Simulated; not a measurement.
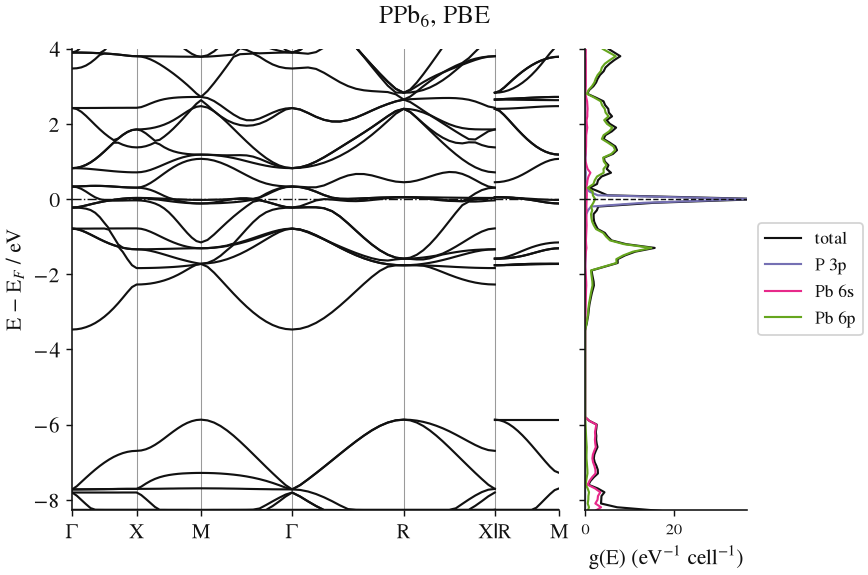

Band structure and density of states. Energies are counted from the Fermi level. The partial curves are projected on Löwdin-orthogonalised atomic shells.

Q: What lattice type does the k path imply?

A: A simple cubic lattice: the path Γ–X–M–Γ–R–X|R–M runs through the special points of its Brillouin zone.

Calculation on PPb6, space group Pm-3m (No. 221), 7 atoms in the cell; a = 7.65 Å, b = 7.65 Å, c = 7.65 Å, α = 90.00°, β = 90.00°, γ = 90.00°.

Computed with an electronic-structure code: DFT PBE, scalar-relativistic, plane waves, PAW, no spin polarisation, 6×6×6 k mesh, 420 eV cutoff, Gaussian smearing of 0.1 eV.

Q: Metal, semiconductor or insulator?

A: A metal: bands cross the Fermi level along this path.

Q: What is the density of states at the Fermi level?

A: The density of states at the Fermi level isn't well fixed here: it changes fast, and within 0.3 eV it runs from 0.98 to 40 per eV and cell.

The structure is an invented one, so it need not be a known or stable phase. Spin-orbit coupling is left out, which matters for Pb. The run has no spin polarisation, and a density of states this high at the Fermi level may favour a magnetic state.

Run time: the PBE single point behind this (7 atoms in its input) took 4 min (wall time) on one thread of Arm Neoverse V1, with a peak memory of 1.4 GiB. Command: `dft run input.yaml --threads 1 --pin off --max-ram 2048MiB --backend cpu --events-out ev --progress --plain --runs-dir out`. The host was shared, and the program was a development build.
